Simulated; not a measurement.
```xyz
8
charge 0, multiplicity 1
Si   -0.3448    1.0501   -0.1902
C    -0.0810   -0.5174    0.4157
C    -0.3832   -1.9411    0.2850
S     0.7440   -1.4523    1.6165
H    -1.2364    1.2551   -1.3460
H     0.3040    2.2246    0.4173
H    -1.3568   -2.2997    0.6065
H     0.0710   -2.4986   -0.5290
```

What structure does this define?

It has 8 atoms: 2 carbon, 4 hydrogen, 1 sulfur and 1 silicon (C₂H₄SSi). The point group is Cs. Coordination, clear cases only: 1 Si trigonal planar.

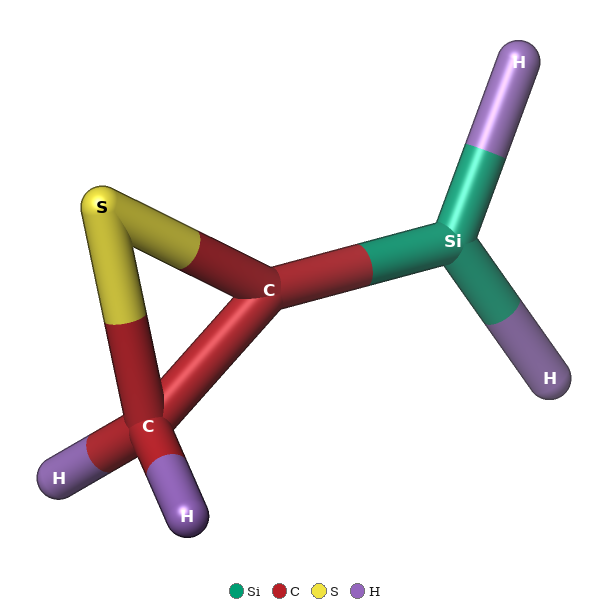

Figure made from data computed with an electronic-structure code.

Timing: the B3LYP-D4/def2-TZVPP run behind this (8 atoms in its input) took 2.5 s on 2 threads of Arm Neoverse V2. The host was shared, so the time is rough. The program was a development build.
